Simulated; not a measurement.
# Simulated STM of Zr(0001)-(2x1)-Cl, fcc site, part 2 of 3

Wanted: filled- and empty-state images of Zr(0001)-(2x1)-Cl, fcc site.

Plane-wave DFT, PBE, built-in PAW (the session's first sound run).

So far, work function, upper face (eV): step 2 (relaxation) 4.09.

## Step 3: Band densities for the images

This step: plane-wave DFT, PBE, built-in PAW; Tersoff-Hamann images.

In the Tersoff-Hamann model the current follows the density of the states between the Fermi level and the bias, at the tip's place. That density is a faint tail, so the mesh is dense, empty bands are added and converged tightly, and narrow windows give the spectrum.

Contents of input.yaml:

```yaml
crystal:
  lattice:
    - [6.46, 0.0, 0.0]
    - [1.615, 2.7972620542, 0.0]
    - [0.0, 0.0, 26.8399197407]
  atoms:
    - { symbol: Zr, position: [0.33333333, 0.66666667, 0.3166924522] }
    - { symbol: Zr, position: [0.83333333, 0.66666667, 0.3166924522] }
    - { symbol: Zr, position: [0.0, 0.0, 0.4125457567] }
    - { symbol: Zr, position: [0.5, 0.0, 0.4125457567] }
    - { symbol: Zr, position: [0.3294389798, 0.6705610202, 0.5140132247] }
    - { symbol: Zr, position: [0.8364725909, 0.6635274091, 0.5093971028] }
    - { symbol: Zr, position: [-0.0142599967, 0.0142599967, 0.6046115941] }
    - { symbol: Zr, position: [0.5141579473, -0.0141579473, 0.6036510533] }
    - { symbol: Cl, position: [0.1805748072, 0.3194251928, 0.6721017345] }
kpoints:
  mp_grid: { grid: [12, 24, 1] }
hamiltonian:
  xc: pbe
scf:
  occupations: { method: fermi_dirac, width: 0.05 }
  convergence: { dr2_threshold: 1.0e-09 }
  n_extra_bands: 20
efield:
  axis: 3
  dipole_correction: true
  ramp_position: 0.97
  ramp_width: 0.06
output:
  band_densities:
    - { e_range: [-0.3, 0] }
    - { e_range: [-1.0, 0] }
    - { e_range: [-2.0, 0] }
    - { e_range: [0, 0.3] }
    - { e_range: [0, 1.0] }
    - { e_range: [0, 2.0] }
    - { e_range: [-2.0, -1.8] }
    - { e_range: [-1.8, -1.6] }
    - { e_range: [-1.6, -1.4] }
    - { e_range: [-1.4, -1.2] }
    - { e_range: [-1.2, -1.0] }
    - { e_range: [-1.0, -0.8] }
    - { e_range: [-0.8, -0.6] }
    - { e_range: [-0.6, -0.4] }
    - { e_range: [-0.4, -0.2] }
    - { e_range: [-0.2, 0.0] }
    - { e_range: [0.0, 0.2] }
    - { e_range: [0.2, 0.4] }
    - { e_range: [0.4, 0.6] }
    - { e_range: [0.6, 0.8] }
    - { e_range: [0.8, 1.0] }
    - { e_range: [1.0, 1.2] }
    - { e_range: [1.2, 1.4] }
    - { e_range: [1.4, 1.6] }
    - { e_range: [1.6, 1.8] }
    - { e_range: [1.8, 2.0] }
  band_residual_tolerance: 0.0001
  dos: { projected: true, e_range: [-5, 4] }
  write_potential: true
  write_density: true
  volumetric_format: npy
```

On the command line:

```sh
$ dft run input.yaml --threads 4 --pin off --max-ram 6144MiB --backend cpu --events-out ev --progress --plain --runs-dir out
```

Numbers of over 12 decimals in the logs are rounded to 6 here.

Log:

```text
[...]
Crystal: 9 atoms, lattice volume = 485.006 Å³
Basis set: ecut = 420 eV, 9537 PW (Γ)
Bands: 72, of which v1, the nominal top of the filled ones, is band 52 counted from 1 (51 counted from 0)
Symmetry: 2 space group operations
[...]
k-points: 85 of 288 (time reversal used)
[...]
SCF iter   1: F=—  HF=-34549.989845 eV  |F-HF|=—  |Δ(HF+E_count)|=         —  Δρ=5.47e-3  dr2=1.58e0  ethr=1.77e-3  p=0.010 e·Å  D=3.68e-3 V/Å  ΔV_dip=-0.10 eV  dr2_dipole=1.51e-2  V_vac-E_F(+/−)=4.01/4.11 eV  ⟨swp⟩=7.6  Hψ=27042  notcnv=0  defer=109
[...]
SCF iter  11: F=-34549.949259 eV  HF=-34549.949259 eV  |F-HF|=1.16e-10  |Δ(HF+E_count)|=  5.82e-10  Δρ=1.69e-7  dr2=4.08e-10  ethr=1.00e-12  p=0.008 e·Å  D=2.99e-3 V/Å  ΔV_dip=-0.08 eV  dr2_dipole=5.55e-12  V_vac-E_F(+/−)=4.10/4.18 eV  ⟨swp⟩=18.5  Hψ=20881  notcnv=0
SCF 1 converged in 11 iterations: F = -34549.949259 eV  dr2 = 4.08e-10
[...]
NSCF: frozen V_eff on 46 k-points
efield: sawtooth ramp at fractional position 0.9700 (kept from the solve that this one continues, or follows in the run), width 0.0600; the density the first Hamiltonian is built on has a dipole p = 0.008 e·Å; the dipole correction subtracts the counter field D = 2.99e-3 V/Å, which shifts the + side's vacuum level by -0.08 eV against the − side's; the planar-averaged density in the ramp window peaks in size at 6.2e-7 e/Å³
WARN: The output density's exchange-correlation potential varies sharply where the density is thin. Do not read a vacuum level from v_tot or v_xc, or from such a field of the output density. On a cell that repeats whose density bears no net charge and no dipole along the vacuum's axis use v_es (v_loc + v_h of the components); under efield.dipole_correction with no amplitude use v_es + v_field, which holds any externa [...]
SCF converged after 11 iterations
Free energy (F): -34549.949259 eV
[...]
Internal energy: -34549.845899 eV  (E = F + TS)
E sigma→0 (E₀):  -34549.897579 eV
Entropy (-TS):   -0.103360 eV (-11.484 meV/atom)
Fermi energy:    3.360912 eV
Dipole field:    D = 0.002989 V/Å  (p = 0.008012 e·Å, saw-weighted, corrected)
Work function:   Φ+ = 4.0966 eV   Φ− = 4.1768 eV
[...]
--- Band table (eV; the first three rows and the last of 85) ---
  k-point 0: bands = [... 48 lower, 3.4086, 3.6547, 3.9013, 4.0160, 4.1651, 4.1697, 4.2154, 4.2276, ... 16 higher]
  k-point 1: bands = [... 48 lower, 3.4057, 3.6436, 3.8432, 3.9486, 4.0931, 4.1375, 4.1837, 4.2469, ... 16 higher]
  k-point 2: bands = [... 48 lower, 3.3763, 3.6041, 3.6985, 3.7740, 3.9301, 4.0030, 4.1504, 4.2983, ... 16 higher]
  k-point 84: bands = [... 48 lower, 2.7202, 2.7748, 3.0140, 3.0160, 3.1325, 3.4325, 3.4847, 3.5519, ... 16 higher]
--- Band densities, each state counted as filled ---
  window                                       electrons  max residual (eV)  cut levels
  e_range: [-0.3, 0]                            3.381944             3.4e-6           0
  e_range: [-1, 0]                             11.472222             3.4e-6           0
  e_range: [-2, 0]                             21.194444             3.4e-6           0
  e_range: [0, 0.3]                             3.937500             3.3e-5           0
  e_range: [0, 1]                              13.812500             3.4e-5           0
  e_range: [0, 2]                              25.847222             3.5e-5           0
  e_range: [-2, -1.8]                           2.541667             2.5e-6           0
  e_range: [-1.8, -1.6]                         1.687500             2.4e-6           0
  e_range: [-1.6, -1.4]                         1.340278             2.3e-6           0
  e_range: [-1.4, -1.2]                         2.048611             2.4e-6           0
  e_range: [-1.2, -1]                           2.104167             2.3e-6           0
  e_range: [-1, -0.8]                           2.576389             2.7e-6           0
  e_range: [-0.8, -0.6]                         2.888889             2.4e-6           0
  e_range: [-0.6, -0.4]                         1.875000             2.7e-6           0
  e_range: [-0.4, -0.2]                         1.618056             3.3e-6           0
  e_range: [-0.2, 0]                            2.513889             3.4e-6           0
  e_range: [0, 0.2]                             2.409722             2.9e-5           0
  e_range: [0.2, 0.4]                           3.138889             3.3e-5           0
  e_range: [0.4, 0.6]                           2.104167             3.2e-5           0
  e_range: [0.6, 0.8]                           2.493056             3.3e-5           0
  e_range: [0.8, 1]                             3.666667             3.4e-5           0
  e_range: [1, 1.2]                             3.020833             3.5e-5           0
  e_range: [1.2, 1.4]                           2.298611             3.5e-5           0
  e_range: [1.4, 1.6]                           2.375000             3.3e-5           0
  e_range: [1.6, 1.8]                           3.173611             3.5e-5           0
  e_range: [1.8, 2]                             1.166667             2.6e-5           0
```

The job ended after 5.1 min (4 threads of Arm Neoverse N1, shared host; peak memory 3.2 GiB; 20 min of CPU time).

Numbers from this step:

```
energy at zero smearing        : -34549.8976 eV
work function, upper face      : 4.097 eV
work function, lower face      : 4.177 eV
dipole along the normal        : 0.008012 e·Å
decay constant at -0.3 V       : 1.194 Å⁻¹
decay constant at -1 V         : 1.234 Å⁻¹
decay constant at -2 V         : 1.267 Å⁻¹
decay constant at +0.3 V       : 1.147 Å⁻¹
decay constant at +1 V         : 1.074 Å⁻¹
decay constant at +2 V         : 0.9793 Å⁻¹
step between the vacuum levels : -0.08022 eV
```

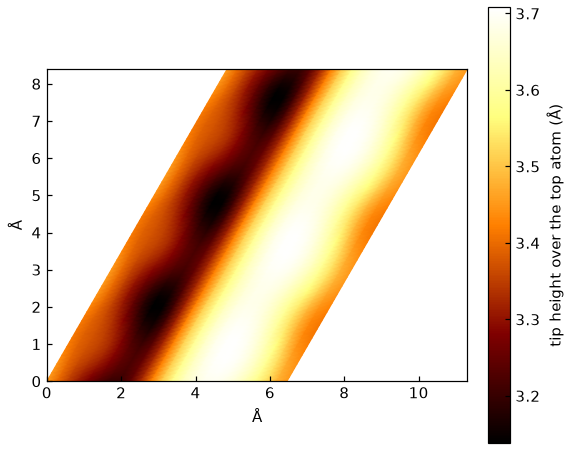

Tip height over the top atom over a1 and a2. Constant current at the density 2.029e-06 e/Å^3, sample bias +0.3 V. The cell is repeated, with its origin at the lower left corner.

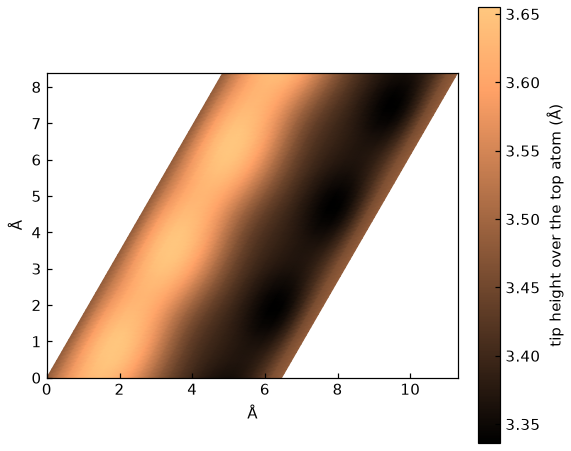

Tip height over the top atom over a1 and a2. Constant current at the density 3.852e-05 e/Å^3, sample bias +2 V. The cell is repeated, with its origin at the lower left corner.

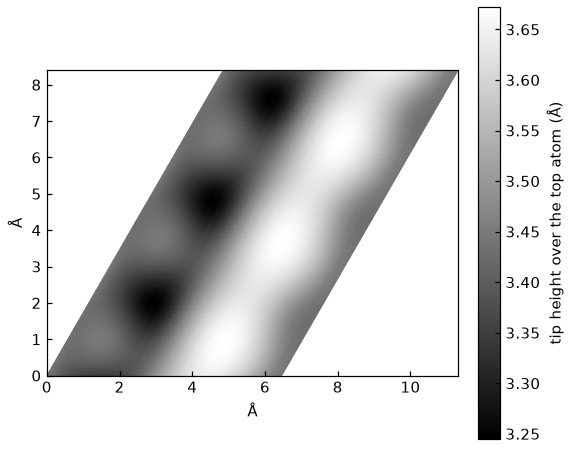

Tip height over the top atom over a1 and a2. Constant current at the density 3.312e-06 e/Å^3, sample bias -1 V. The cell is repeated, with its origin at the lower left corner.

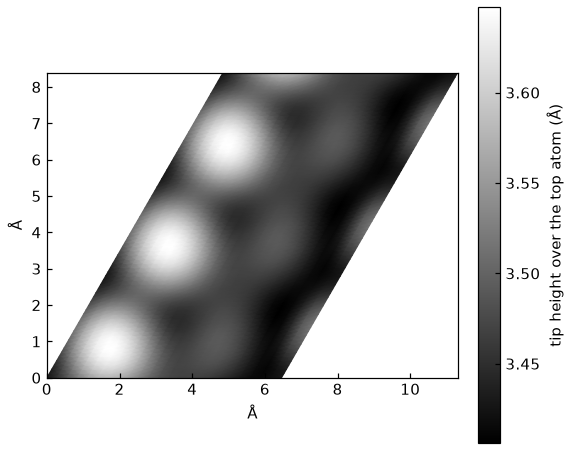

Tip height over the top atom over a1 and a2. Constant current at the density 5.865e-06 e/Å^3, sample bias -2 V. The cell is repeated, with its origin at the lower left corner.

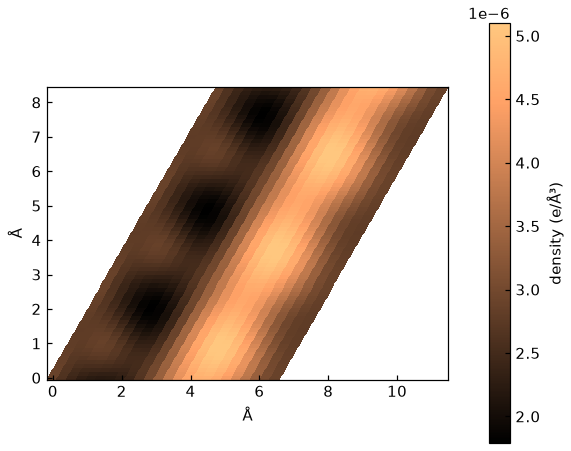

Density over a1 and a2. Constant height 3.5 Å over the top atom, sample bias -1 V. The cell is repeated, with its origin at the lower left corner.

The local density of states 4 A over the top atom by energy, zero at the Fermi level; values in e/(Å³ eV):

| energy (eV) | mean over the cell | over Cl (atom 9) | over Zr (atom 7) |
| --- | --- | --- | --- |
| -1.90 | 9.8e-7 | 2.0e-6 | 7.6e-7 |
| -1.70 | 6.7e-7 | 1.4e-6 | 5.0e-7 |
| -1.50 | 3.3e-7 | 6.9e-7 | 2.9e-7 |
| -1.30 | 8.6e-7 | 2.0e-6 | 8.1e-7 |
| -1.10 | 5.9e-7 | 1.1e-6 | 6.4e-7 |
| -0.90 | 5.4e-7 | 9.7e-7 | 4.7e-7 |
| -0.70 | 7.4e-7 | 9.9e-7 | 6.3e-7 |
| -0.50 | 6.6e-7 | 6.4e-7 | 5.5e-7 |
| -0.30 | 1.2e-6 | 4.0e-7 | 9.0e-7 |
| -0.10 | 1.6e-6 | 5.5e-7 | 1.7e-6 |
| 0.10 | 2.2e-6 | 1.0e-6 | 2.0e-6 |
| 0.30 | 2.1e-6 | 2.2e-6 | 2.0e-6 |
| 0.50 | 1.9e-6 | 1.4e-6 | 1.5e-6 |
| 0.70 | 3.3e-6 | 2.0e-6 | 2.5e-6 |
| 0.90 | 5.6e-6 | 6.3e-6 | 5.8e-6 |
| 1.10 | 1.1e-5 | 1.6e-5 | 1.2e-5 |
| 1.30 | 8.3e-6 | 1.2e-5 | 8.4e-6 |
| 1.50 | 9.8e-6 | 1.1e-5 | 9.3e-6 |
| 1.70 | 1.2e-5 | 1.7e-5 | 1.2e-5 |
| 1.90 | 1.6e-5 | 2.4e-5 | 1.5e-5 |

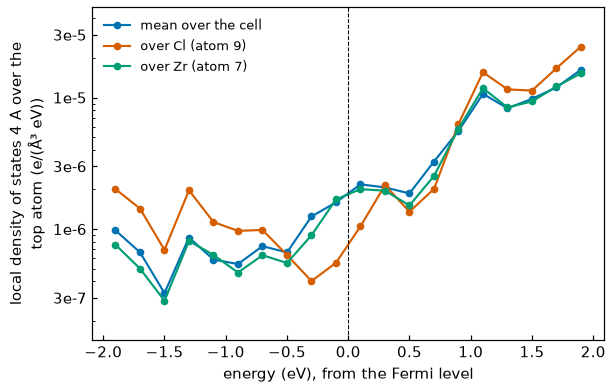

Local density of states 4 A over the top atom, plotted against energy.

States from 0 to 1 eV. Planar mean of the window's density against height over the top atom:

| height over the top atom (Å) | planar mean of the window's density (e/Å³) |
| --- | --- |
| 1.50 | 8.0e-4 |
| 1.75 | 4.4e-4 |
| 2.00 | 2.5e-4 |
| 2.25 | 1.4e-4 |
| 2.50 | 8.0e-5 |
| 2.75 | 4.6e-5 |
| 3.00 | 2.6e-5 |
| 3.25 | 1.5e-5 |
| 3.50 | 8.8e-6 |
| 3.75 | 5.1e-6 |
| 4.00 | 3.0e-6 |
| 4.25 | 1.8e-6 |
| 4.50 | 1.0e-6 |
| 4.75 | 6.1e-7 |
| 5.00 | 3.6e-7 |
| 5.25 | 2.1e-7 |
| 5.50 | 1.3e-7 |
| 5.75 | 7.5e-8 |
| 6.00 | 4.5e-8 |
| 6.25 | 2.7e-8 |
| 6.50 | 1.6e-8 |
| 6.75 | 1.0e-8 |
| 7.00 | 6.7e-9 |

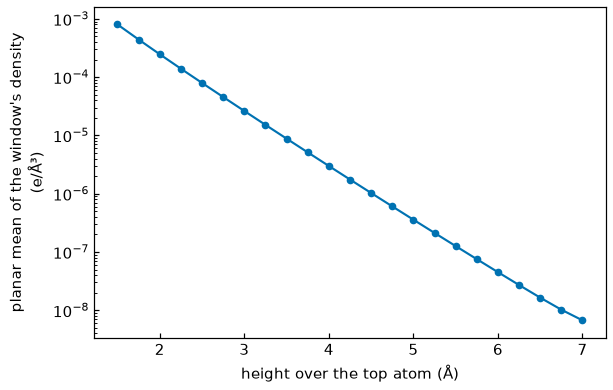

Planar mean of the window's density, plotted against height over the top atom.

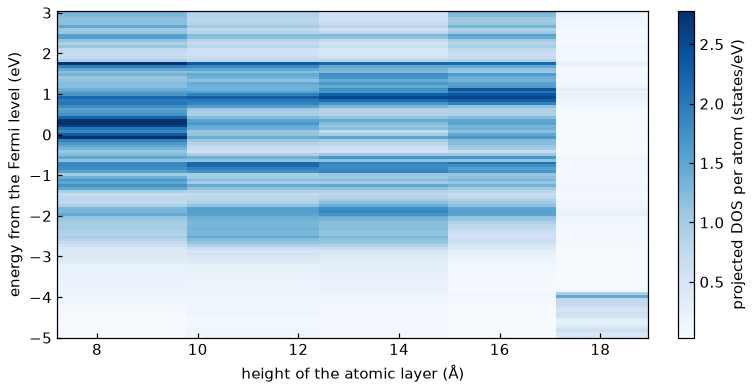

Projected DOS per atom over height of the atomic layer and energy from the Fermi level. Layers: Zr2 Zr2 Zr2 Zr2 Cl from below.

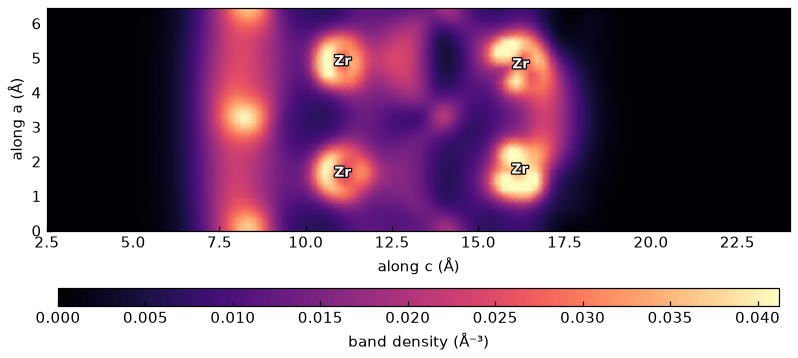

Band density in the ca plane at fractional y = 0.000, with atoms of Zr within 0.2 Å of it. The map starts off the cell's origin, so that atoms lie inside it. The far vacuum is left out of the map.

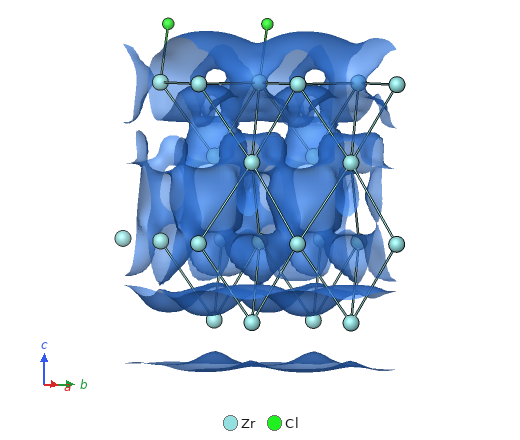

Surface of band density = 0.013 Å⁻³, which holds about 70 % of the integral of its size. 1×2×1 cells are drawn. Bonds to atoms that aren't drawn are left out.

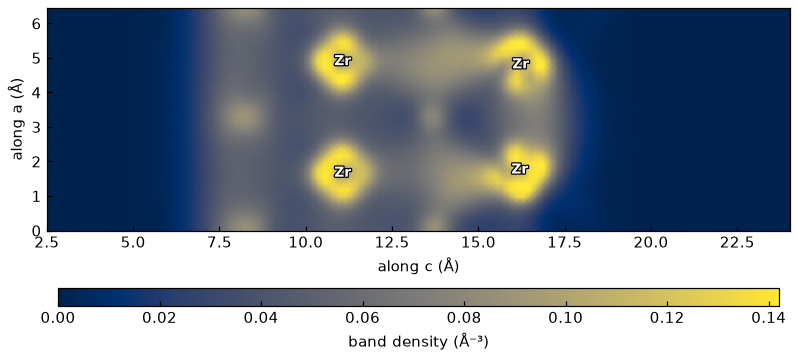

Band density in the ca plane at fractional y = 0.000, with atoms of Zr within 0.2 Å of it. The map starts off the cell's origin, so that atoms lie inside it. The far vacuum is left out of the map.

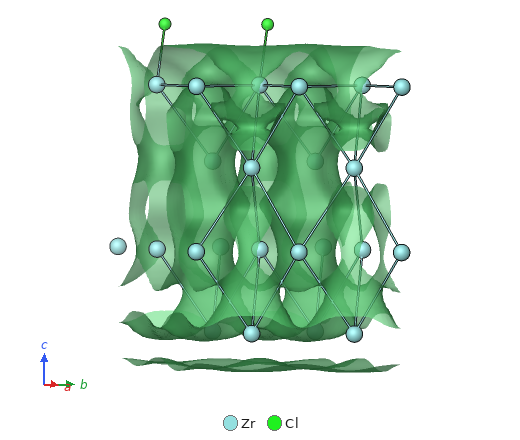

Surface of band density = 0.048 Å⁻³, which holds about 70 % of the integral of its size. 1×2×1 cells are drawn. Bonds to atoms that aren't drawn are left out.

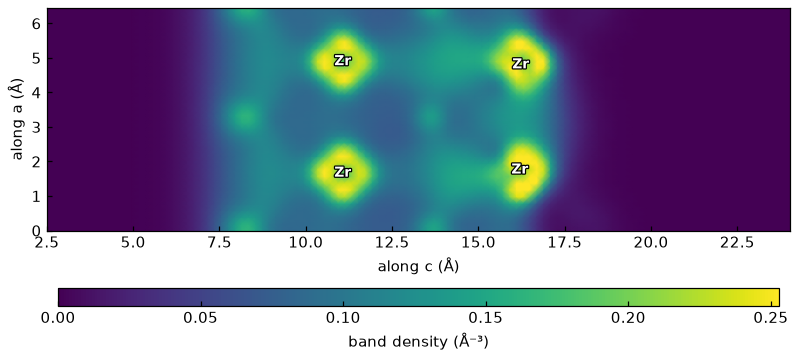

Band density in the ca plane at fractional y = 0.000, with atoms of Zr within 0.2 Å of it. The map starts off the cell's origin, so that atoms lie inside it. The far vacuum is left out of the map.

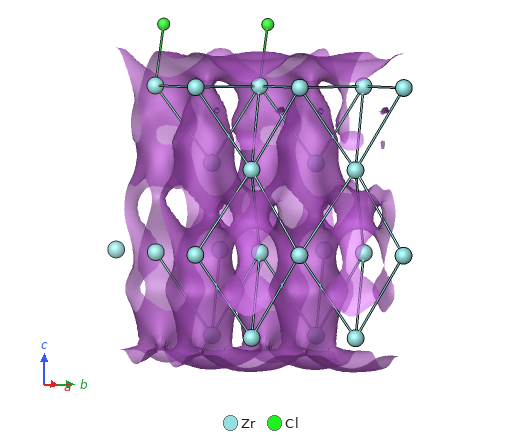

Surface of band density = 0.091 Å⁻³, which holds about 70 % of the integral of its size. 1×2×1 cells are drawn. Bonds to atoms that aren't drawn are left out.

By hand: a state at energy E under a flat barrier decays with κ = 0.512 √(barrier in eV) Å⁻¹. For the window at +0.3 V the mean barrier is 4.10 − (+0.15) = 3.95 eV, so κ = 1.02 Å⁻¹ for states at the zone centre; the fit gives 1.15 Å⁻¹. It is larger, as for states with momentum along the surface, which decay faster.

Over the biases and setpoints the corrugation runs from 0.19 to 0.81 Å.

[end of part 2 of 3]

[Logs are printed without paths, hosts, clocks, repeated set-up lines and the standing remarks that a program may print on its own settings, such as how far it seeks lower states.]

[Hosts, paths, dates, database ids (printed as entryN), source tags and the programs' standing remarks are cut or masked in the printed files.]
